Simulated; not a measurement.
**Rh(100) + 3 layers Ir(100) / 4.0 Å vacuum / Rh(100): current against voltage**

How does Rh(100) + 3 layers Ir(100) / 4.0 Å vacuum / Rh(100) conduct as the bias rises, and where does the voltage fall?

Main program and level: unnamed code; plane-wave DFT, PBE, PAW files; density and current solved under bias between two reservoirs (Landauer), atoms on ideal sites; PAW set soft_1, in the first sound run; inputs show where later runs differ.

**1. The structure**

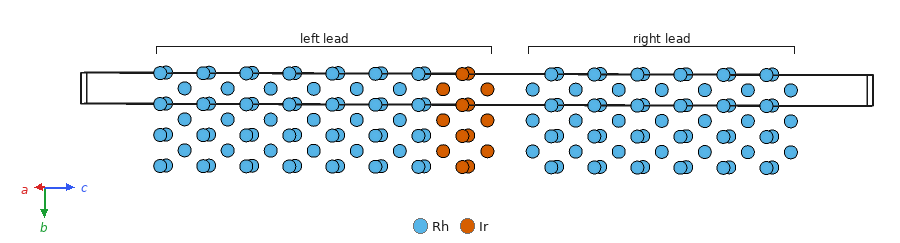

The starting structure, seen from the side, with the c axis across the page (rhodium blue, iridium orange). 1×3×1 cells are drawn. Some periodic images of atoms are drawn too.

The cell holds 29 atoms: 26 Rh and 3 Ir. Cell: a = 2.689 Å, b = 2.689 Å, c = 69.479 Å, α = 90.0°, β = 90.0°, γ = 90.0°. It derives from Rh and Ir. Regions: left lead, 16 atoms (13 Rh and 3 Ir); right lead, 13 atoms (13 Rh). Vacuum lies along c.

**2. Current against voltage**

The density is solved on a 7×7 mesh with one point along the slab's normal, since vacuum closes the cell; the transmission takes a finer 16×16 mesh, because tunnelling weighs small parts of the zone. The current is taken at 300 K, and the energy step of 0.036 eV resolves that Fermi function; the density is filled with the wider smearing of 0.1 eV, which the coarser mesh needs. The outer part of each lead acts as a reservoir. Both signs of the bias are run because the two electrodes differ.

File input.yaml:

```yaml
crystal:
  lattice:
    - [2.6891977995, 0.0, 0.0]
    - [0.0, 2.6891977995, 0.0]
    - [0.0, 0.0, 69.4792784259]
  atoms:
    - { symbol: Rh, position: [0.0, 0.0, 0.1007494631] }
    - { symbol: Rh, position: [0.5, 0.5, 0.1281180548] }
    - { symbol: Rh, position: [0.0, 0.0, 0.1554866464] }
    - { symbol: Rh, position: [0.5, 0.5, 0.1828552381] }
    - { symbol: Rh, position: [0.0, 0.0, 0.2102238298] }
    - { symbol: Rh, position: [0.5, 0.5, 0.2375924214] }
    - { symbol: Rh, position: [0.0, 0.0, 0.2649610131] }
    - { symbol: Rh, position: [0.5, 0.5, 0.2923296047] }
    - { symbol: Rh, position: [0.0, 0.0, 0.3196981964] }
    - { symbol: Rh, position: [0.5, 0.5, 0.3470667881] }
    - { symbol: Rh, position: [0.0, 0.0, 0.3744353797] }
    - { symbol: Rh, position: [0.5, 0.5, 0.4018039714] }
    - { symbol: Rh, position: [0.0, 0.0, 0.429172563] }
    - { symbol: Ir, position: [0.5, 0.5, 0.4569367501] }
    - { symbol: Ir, position: [0.0, 0.0, 0.4850965327] }
    - { symbol: Ir, position: [0.5, 0.5, 0.5132563152] }
    - { symbol: Rh, position: [0.5, 0.5, 0.570827437] }
    - { symbol: Rh, position: [0.0, 0.0, 0.5981960286] }
    - { symbol: Rh, position: [0.5, 0.5, 0.6255646203] }
    - { symbol: Rh, position: [0.0, 0.0, 0.6529332119] }
    - { symbol: Rh, position: [0.5, 0.5, 0.6803018036] }
    - { symbol: Rh, position: [0.0, 0.0, 0.7076703953] }
    - { symbol: Rh, position: [0.5, 0.5, 0.7350389869] }
    - { symbol: Rh, position: [0.0, 0.0, 0.7624075786] }
    - { symbol: Rh, position: [0.5, 0.5, 0.7897761702] }
    - { symbol: Rh, position: [0.0, 0.0, 0.8171447619] }
    - { symbol: Rh, position: [0.5, 0.5, 0.8445133536] }
    - { symbol: Rh, position: [0.0, 0.0, 0.8718819452] }
    - { symbol: Rh, position: [0.5, 0.5, 0.8992505369] }
kpoints:
  mp_grid: { grid: [7, 7, 1] }
hamiltonian:
  xc: pbe
  pseudopotentials: { kind: paw, paw: { folder: soft_1 } }
scf:
  occupations: { method: fermi_dirac, width: 0.1 }
  max_iter: 80
output:
  current_voltage:
    leads: [[5, 7], [21, 23]]
    bias: [0.5, -0.5, 1.0, -1.0]
    kmesh: [16, 16]
    de: 0.036
    electrode_ends: [15, 16]
  write_potential: true
  write_density: true
  volumetric_format: npy
  elf: true
```

Run with:

```console
$ dft run input.yaml --threads 4 --pin off --max-ram 15360MiB --backend cpu --events-out ev --progress --plain --runs-dir out
```

Numbers of over 12 decimals in the logs are rounded to 6 here.

Output:

```text
Engine: dft, x86_64-unknown-linux-gnu
Pseudopotentials: kind: paw
Pseudopotential: Rh, paw, valence charge 17, recommended cutoff 420 eV (normal), soft_1/Rh.paw
Pseudopotential: Ir, paw, valence charge 17, recommended cutoff 420 eV (normal), soft_1/Ir.paw
Functional definition: PBE
  parameter kappa = 0.804
  parameter beta = 0.066725
  exchange = pbe_x(kappa = kappa, mu = beta*pi^2/3)
  correlation = pbe_c(beta = beta)
Crystal: 29 atoms, lattice volume = 502.459 Å³
Basis set: ecut = 420 eV, 9965 PW (Γ)
Bands: 296, of which v1, the nominal top of the filled ones, is band 247 counted from 1 (246 counted from 0)
Symmetry: 8 space group operations
Space group: P4mm (ITA 99), of the structure as read, at distance tolerance 7.9e-5 Å
k-points: 10 of 49
Non-local potential: Rh, projectors of the file, l = 0: 3, l = 1: 2, l = 2: 2, l = 3: 1
Non-local potential: Ir, projectors of the file, l = 0: 3, l = 1: 2, l = 2: 2, l = 3: 1
PAW form: soft (Blöchl's): semilocal exchange-correlation on the pseudo side does not see the compensation charge
PAW one-centre angular grid: Rh, 590 points (default); XC on 64 Gauss nodes
PAW one-centre angular grid: Ir, 590 points (default); XC on 64 Gauss nodes
Initial density: superposition of atomic densities (neutral atoms: chi_scale 0, normalization atom)
Initial wavefunctions: pseudopotential atomic-orbital guess
Functional: x = pbe(κ = 0.804, μ = 0.219515), c = pbe(β = 0.066725)
SCF iter   1: F=—  HF=-202296.890233 eV  |F-HF|=—  |Δ(HF+E_count)|=         —  Δρ=1.01e-1  dr2=3.81e2  ethr=3.10e-3  ⟨swp⟩=6.0  Hψ=10244  notcnv=0  defer=63
preconditioner: auto → LDOS  [metal: Δε(μ)=0.006 eV  Ē_g=6.189 eV  σ=0.100 eV  W_gap=0.01  n_scr=184 (ndim 8)  ℏωp=26.8 eV  f_vac=0.176  D(μ)=31.35/eV (n_scr^D=338)  β→1.0]
SCF iter   2: F=—  HF=-202304.993946 eV  |F-HF|=—  |Δ(HF+E_count)|=    8.10e0  Δρ=1.21e-1  dr2=6.75e1  ethr=3.10e-3  ⟨swp⟩=3.1  Hψ=7754  notcnv=0  defer=110
SCF iter   3: F=—  HF=-202284.333175 eV  |F-HF|=—  |Δ(HF+E_count)|=    2.07e1  Δρ=2.25e-2  dr2=3.66e0  ethr=3.10e-3  ⟨swp⟩=2.1  Hψ=6232  notcnv=0  defer=149
SCF iter   4: F=—  HF=-202283.594042 eV  |F-HF|=—  |Δ(HF+E_count)|=   7.39e-1  Δρ=2.94e-3  dr2=3.97e-1  ethr=7.43e-4  ⟨swp⟩=3.2  Hψ=5615  notcnv=0  defer=139
SCF iter   5: F=—  HF=-202283.583616 eV  |F-HF|=—  |Δ(HF+E_count)|=   1.04e-2  Δρ=1.08e-3  dr2=8.48e-2  ethr=8.05e-5  ⟨swp⟩=2.1  Hψ=4150  notcnv=0  defer=139
SCF iter   6: F=—  HF=-202283.583907 eV  |F-HF|=—  |Δ(HF+E_count)|=   2.91e-4  Δρ=6.10e-4  dr2=8.30e-3  ethr=1.72e-5  ⟨swp⟩=1.9  Hψ=3652  notcnv=0  defer=139
SCF iter   7: F=—  HF=-202283.583365 eV  |F-HF|=—  |Δ(HF+E_count)|=   5.42e-4  Δρ=1.63e-4  dr2=9.64e-4  ethr=1.68e-6  ⟨swp⟩=1.8  Hψ=3749  notcnv=0  defer=139
SCF iter   8: F=—  HF=-202283.583355 eV  |F-HF|=—  |Δ(HF+E_count)|=   9.64e-6  Δρ=4.45e-5  dr2=2.47e-5  ethr=1.95e-7  ⟨swp⟩=2.1  Hψ=3965  notcnv=0  defer=139
SCF iter   9: F=—  HF=-202283.584025 eV  |F-HF|=—  |Δ(HF+E_count)|=   6.70e-4  Δρ=1.92e-5  dr2=6.17e-6  ethr=5.00e-9  ⟨swp⟩=2.5  Hψ=5198  notcnv=0  defer=139
SCF iter  10: F=—  HF=-202283.584025 eV  |F-HF|=—  |Δ(HF+E_count)|=   7.91e-8  Δρ=9.55e-6  dr2=1.79e-6  ethr=1.25e-9  ⟨swp⟩=2.4  Hψ=4211  notcnv=0  defer=139
SCF iter  11: F=-202283.584025 eV  HF=-202283.584025 eV  |F-HF|=1.85e-8  |Δ(HF+E_count)|=   3.14e-8  Δρ=2.03e-6  dr2=5.48e-8  ethr=2.03e-11  ⟨swp⟩=11.3  Hψ=11959  notcnv=0
SCF 1 converged in 11 iterations: F = -202283.584025 eV  dr2 = 5.48e-8
  greatest PAW one-centre occupation: 1.000 electrons in one spin orbital (limit 2), on the Rh atom at site 10 (counted from 0), in its partial waves of l = 0
bias +0 V, iteration  1: dr2 4.62e-2 eV, mean Fermi level 17.0682 eV
bias +0 V, iteration  2: dr2 5.37e-3 eV, mean Fermi level 17.0705 eV
bias +0 V, iteration  3: dr2 2.38e-4 eV, mean Fermi level 17.0686 eV
bias +0 V, iteration  4: dr2 1.11e-5 eV, mean Fermi level 17.0703 eV
bias +0 V, iteration  5: dr2 2.82e-6 eV, mean Fermi level 17.0712 eV
bias +0 V, iteration  6: dr2 3.62e-7 eV, mean Fermi level 17.0714 eV
bias +0 V, iteration  7: dr2 9.19e-8 eV, mean Fermi level 17.0715 eV
bias +0.5 V, iteration  1: dr2 1.53e3 eV, mean Fermi level 17.0457 eV
bias +0.5 V, iteration  2: dr2 7.90e1 eV, mean Fermi level 17.0713 eV
bias +0.5 V, iteration  3: dr2 1.44e1 eV, mean Fermi level 17.0585 eV
bias +0.5 V, iteration  4: dr2 8.12e-1 eV, mean Fermi level 17.0621 eV
bias +0.5 V, iteration  5: dr2 2.47e-2 eV, mean Fermi level 17.0624 eV
bias +0.5 V, iteration  6: dr2 5.62e-4 eV, mean Fermi level 17.0629 eV
bias +0.5 V, iteration  7: dr2 7.92e-4 eV, mean Fermi level 17.0621 eV
bias +0.5 V, iteration  8: dr2 1.56e-5 eV, mean Fermi level 17.0625 eV
bias +0.5 V, iteration  9: dr2 7.63e-6 eV, mean Fermi level 17.0625 eV
bias +0.5 V, iteration 10: dr2 3.95e-7 eV, mean Fermi level 17.0624 eV
bias +0.5 V, iteration 11: dr2 3.82e-8 eV, mean Fermi level 17.0624 eV
bias -0.5 V, iteration  1: dr2 5.39e0 eV, mean Fermi level 17.0931 eV
bias -0.5 V, iteration  2: dr2 8.06e-1 eV, mean Fermi level 17.0935 eV
bias -0.5 V, iteration  3: dr2 9.65e-3 eV, mean Fermi level 17.0930 eV
bias -0.5 V, iteration  4: dr2 4.30e-4 eV, mean Fermi level 17.0932 eV
bias -0.5 V, iteration  5: dr2 2.74e-4 eV, mean Fermi level 17.0925 eV
bias -0.5 V, iteration  6: dr2 4.60e-5 eV, mean Fermi level 17.0926 eV
bias -0.5 V, iteration  7: dr2 2.68e-6 eV, mean Fermi level 17.0927 eV
bias -0.5 V, iteration  8: dr2 2.84e-6 eV, mean Fermi level 17.0926 eV
bias -0.5 V, iteration  9: dr2 7.14e-8 eV, mean Fermi level 17.0926 eV
bias +1 V, iteration  1: dr2 2.53e1 eV, mean Fermi level 17.0505 eV
bias +1 V, iteration  2: dr2 2.50e0 eV, mean Fermi level 17.0582 eV
bias +1 V, iteration  3: dr2 2.02e-1 eV, mean Fermi level 17.0577 eV
bias +1 V, iteration  4: dr2 1.64e-2 eV, mean Fermi level 17.0582 eV
bias +1 V, iteration  5: dr2 2.57e-3 eV, mean Fermi level 17.0561 eV
bias +1 V, iteration  6: dr2 3.08e-4 eV, mean Fermi level 17.0561 eV
bias +1 V, iteration  7: dr2 1.01e-4 eV, mean Fermi level 17.0562 eV
bias +1 V, iteration  8: dr2 1.47e-5 eV, mean Fermi level 17.0562 eV
bias +1 V, iteration  9: dr2 1.21e-6 eV, mean Fermi level 17.0562 eV
bias +1 V, iteration 10: dr2 1.30e-7 eV, mean Fermi level 17.0562 eV
bias +1 V, iteration 11: dr2 3.67e-8 eV, mean Fermi level 17.0562 eV
bias -1 V, iteration  1: dr2 2.89e1 eV, mean Fermi level 17.1154 eV
bias -1 V, iteration  2: dr2 4.02e0 eV, mean Fermi level 17.1191 eV
bias -1 V, iteration  3: dr2 3.44e-1 eV, mean Fermi level 17.1191 eV
bias -1 V, iteration  4: dr2 2.02e-2 eV, mean Fermi level 17.1202 eV
bias -1 V, iteration  5: dr2 3.50e-3 eV, mean Fermi level 17.1183 eV
bias -1 V, iteration  6: dr2 1.69e-3 eV, mean Fermi level 17.1171 eV
bias -1 V, iteration  7: dr2 5.74e-4 eV, mean Fermi level 17.1178 eV
bias -1 V, iteration  8: dr2 8.31e-5 eV, mean Fermi level 17.1178 eV
bias -1 V, iteration  9: dr2 9.24e-6 eV, mean Fermi level 17.1179 eV
bias -1 V, iteration 10: dr2 1.13e-6 eV, mean Fermi level 17.1179 eV
bias -1 V, iteration 11: dr2 2.71e-7 eV, mean Fermi level 17.1179 eV
bias -1 V, iteration 12: dr2 3.40e-8 eV, mean Fermi level 17.1179 eV
transmission: 243 of 2430 steps passed
transmission: 486 of 2430 steps passed
[...]
transmission: 2430 of 2430 steps passed
WARN: The output density's exchange-correlation potential varies sharply where the density is thin. Do not read a vacuum level from v_tot or v_xc, or from such a field of the output density. On a cell that repeats whose density bears no net charge and no dipole along the vacuum's axis use v_es (v_loc + v_h of the components); under efield.dipole_correction with no amplitude use v_es + v_field, which holds any externa [...]
SCF converged after 11 iterations
Free energy (F): -202283.584025 eV
Harris-Foulkes:  -202283.584025 eV  (|F-HF|=1.85e-8)
Internal energy: -202282.409282 eV  (E = F + TS)
E sigma→0 (E₀):  -202282.996653 eV
Entropy (-TS):   -1.174743 eV (-40.508 meV/atom)
Fermi energy:    17.067067 eV
--- Per-component energies (eV) ---
  E_band       = -5205.171124
  E_kinetic    = 15585.379960
  E_local      = -957193.647774  (includes V_loc(G=0)·N_el)
  E_nonlocal   = 8326.927064
  E_hartree    = 471890.843798
  E_xc         = -5933.542479
  E_vxc        = -7348.705070  (∫ρ·V_xc dr)
  E_paw        = -121483.314197  (= ΣΔE_a)
  E_vpaw       = -8356.661456  (= ΣTr[D̂ρ^β])
  E_aug_tail   = 0.003222  (compensation charges beyond the density's cutoff)
  E_ewald      = 386524.941124
  E_smearing   = -1.174743  (= −TS)
  E_closure    = 0.000000  (closes the sum)
  Σ components = -202283.584025   (vs F -202283.584025, Δ=0.00e0)
--- Band table (eV; the first three rows and the last of 10) ---
  k-point 0: bands = [... 243 lower, 16.7444, 16.7444, 16.7587, 16.7587, 16.8237, 16.8428, 16.9205, 17.0090, ... 45 higher]
  k-point 1: bands = [... 243 lower, 16.3712, 16.4119, 16.4296, 16.4840, 16.5103, 16.5462, 16.6724, 16.6812, ... 45 higher]
  k-point 2: bands = [... 243 lower, 16.5675, 16.5929, 16.6189, 16.6351, 16.6402, 16.6964, 16.7189, 16.7453, ... 45 higher]
  k-point 9: bands = [... 243 lower, 17.7342, 17.7359, 17.7364, 17.7398, 17.7406, 17.7426, 17.7589, 17.7614, ... 45 higher]
--- Current–voltage curve ---
  leads      : [5, 7] from 7.00 to 29.82 and [21, 23] from 39.66 to 62.48 Å, reservoirs outside 21.52 and 47.96
  electrodes : end at 35.66 and 39.66 Å
  density    : 307 bands, filled at a thermal energy of 1.000e-1 eV; current at 300 K
  bias (V)   current (A)   every other point   every other energy   edges, levels   drop (V)   electrons moved   misfit (meV)   iterations
        +0      0.0000e0            0.0000e0             0.0000e0        0.0000e0     +0.000            0.00e0           20.9   7
      +0.5     1.5715e-5           1.6118e-5            1.5724e-5       1.1682e-7     +0.425           5.11e-3           24.5   11
      -0.5    -1.6054e-5          -1.5741e-5           -1.6075e-5       2.0313e-7     -0.413          -6.10e-3           38.2   9
        +1     2.5771e-5           2.4521e-5            2.5798e-5       2.0270e-7     +0.862           9.12e-3           37.4   11
        -1    -2.5203e-5          -2.5219e-5           -2.5181e-5       1.3370e-7     -0.840          -1.18e-2           58.1   12
  At 0 V the conductance is 3.9073e-5 S, 5.4029e14 S/m².
```

Wall time 41 min (4 threads of Intel Xeon Platinum 8259CL at 2.50GHz (Skylake/Cascade Lake), shared host); peak memory 4.1 GiB; 1.9 h of CPU time.

This step gave:

| Item | Value |
| --- | --- |
| free energy | -202283.5840 eV |
| energy at zero smearing | -202282.9967 eV |
| Fermi energy | 17.07 eV |
| conductance at 0 V | 5.40e14 S/m² |
| conductance at 0 V per cell | 0.5043 G₀ |
| current at 0.5 V | 1.57e-5 A |
| voltage drop at 0.5 V | 0.4249 V |
| current at -0.5 V | -1.61e-5 A |
| voltage drop at -0.5 V | -0.4131 V |
| current at 1 V | 2.58e-5 A |
| voltage drop at 1 V | 0.8622 V |
| current at -1 V | -2.52e-5 A |
| voltage drop at -1 V | -0.8403 V |
| cell area | 7.232 Å² |
| I/V at the lowest positive bias, per cell | 0.4056 G₀ |

Cell area 7.232 Å². Current through one cell, I against bias:

| bias (V) | current through one cell, I (μA) |
| --- | --- |
| -1.000 | -25.2 |
| -0.500 | -16.1 |
| 0.000 | 0 |
| 0.500 | 15.7 |
| 1.000 | 25.8 |

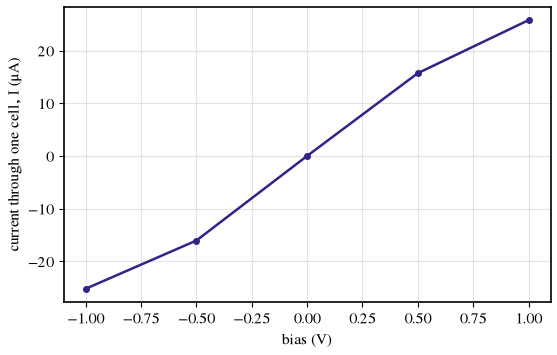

Current through one cell, I against bias.

Curves for up to five of the biases; the window between the two Fermi levels is ±V/2. Table of transmission per spin, zone mean by energy, zero at the mean Fermi level; read off at these points:

```
energy (eV)    0 V  0.5 V  -0.5 V    1 V   -1 V
     -0.792      -      -       -  0.350  0.275
     -0.648      -      -       -  0.339  0.284
     -0.504      -  0.346   0.319  0.371  0.298
     -0.360      -  0.389   0.300  0.366  0.379
     -0.216  0.507  0.403   0.387  0.396  0.349
     -0.144  0.509  0.426   0.413  0.355  0.315
     -0.072  0.478  0.426   0.406  0.367  0.323
     -0.036  0.521  0.402   0.404  0.367  0.339
      0.000  0.503  0.422   0.435  0.339  0.344
      0.072  0.515  0.413   0.441  0.322  0.358
      0.216  0.491  0.374   0.405  0.298  0.329
      0.252  0.494  0.377   0.387  0.300  0.321
      0.360      -  0.364   0.391  0.263  0.308
      0.504      -  0.324   0.324  0.308  0.292
      0.648      -      -       -  0.316  0.280
      0.792      -      -       -  0.299  0.274
```

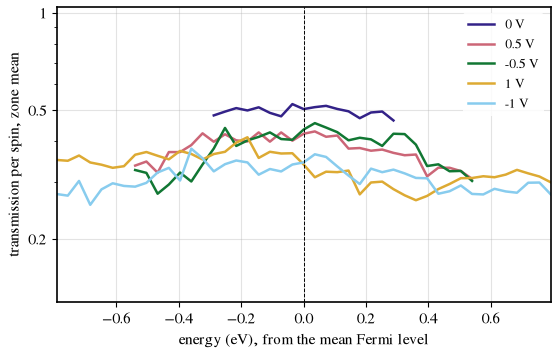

Transmission per spin, zone mean, plotted against energy.

The open channels of the leads at 0 V, zone mean by energy, zero at the Fermi level:

```csv
energy (eV),channels left,channels right
-0.288,1.91,1.89
-0.252,1.94,1.89
-0.216,1.89,1.98
-0.180,2.08,2.05
-0.144,2.11,2.11
-0.108,2.22,2.23
-0.072,2.23,2.30
-0.036,2.28,2.30
0.000,2.33,2.33
0.036,2.27,2.27
0.072,2.25,2.23
0.108,2.28,2.28
0.144,2.28,2.28
0.180,2.17,2.20
0.216,2.33,2.36
0.252,2.42,2.42
0.288,2.42,2.42
```

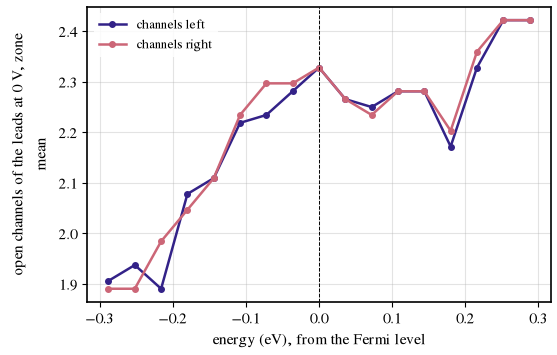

Open channels of the leads at 0 V, zone mean, plotted against energy.

Hartree potential energy less that at 0 V, planar mean against z:

```csv
z (Å),0.5 V (eV),-0.5 V (eV),1 V (eV),-1 V (eV)
10,0.239,-0.227,0.482,-0.450
20,0.210,-0.201,0.427,-0.408
30,0.170,-0.186,0.347,-0.372
40,-0.219,0.197,-0.447,0.385
50,-0.221,0.228,-0.449,0.468
60,-0.257,0.269,-0.513,0.543
```

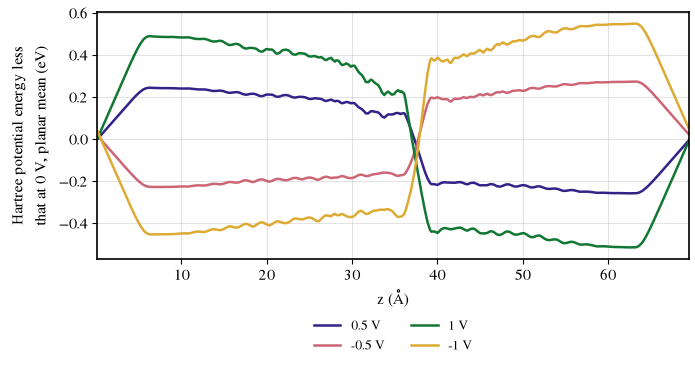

Hartree potential energy less that at 0 V, planar mean against z.

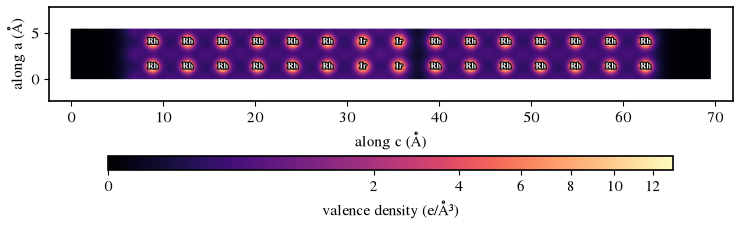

Valence density in the ca plane at fractional y = 0.500, with atoms of Rh and Ir within 0.2 Å of it. It is the smooth field of the valence electrons, not physical close to the nuclei. The colour scale is stretched toward low values.

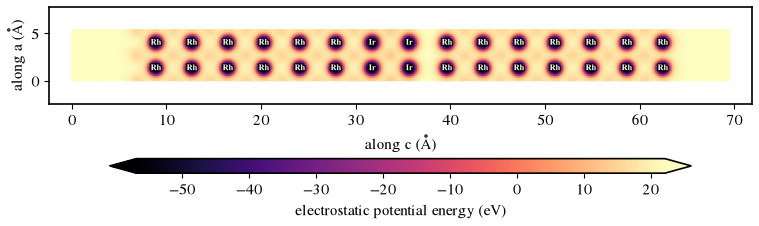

Electrostatic potential energy in the ca plane at fractional y = 0.500, with atoms of Rh and Ir within 0.2 Å of it. With pseudopotentials it is smooth inside the atoms' cores, unlike the true potential.

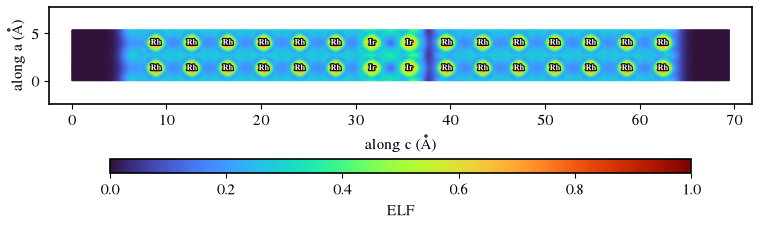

ELF in the ca plane at fractional y = 0.500, with atoms of Rh and Ir within 0.2 Å of it. It is the smooth field of the valence electrons, not physical close to the nuclei.

The biased cycles converged, and the potential of a lead differs from one period to the next by at most 58 meV, more than the few hundredths of an eV wanted.

By hand: at 1 V the transmission averages 0.332 per spin between −V/2 and V/2, so I ≈ G0 T V = 7.748×10⁻⁵ S × 0.332 × 1 V = 2.6e-5 A, against 2.6e-5 A from the program's sum.

**3. Slope of the curve**

This step: plane-wave DFT, PBE, PAW files; density and current solved under bias between two reservoirs (Landauer), differences of the sweep; PAW set soft_1.

dI/dV by differences against bias:

| bias (V) | dI/dV by differences (G0 a cell) |
| --- | --- |
| -0.750 | 0.236 |
| -0.250 | 0.414 |
| 0.250 | 0.406 |
| 0.750 | 0.260 |

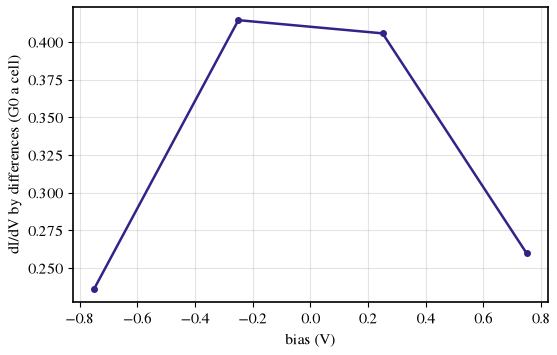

dI/dV by differences against bias.

Rectification, by row:

```csv
|V| (V),I(+V) / |I(-V)|
0.5,0.9789
1,1.023
```

(Part 1 of 2 ends here.)

[Logs are printed without paths, hosts, clocks, repeated set-up lines and the standing remarks that a program may print on its own settings, such as how far it seeks lower states.]

[Hosts, paths, dates, database ids (printed as entryN), source tags and the programs' standing remarks are cut or masked in the printed files.]
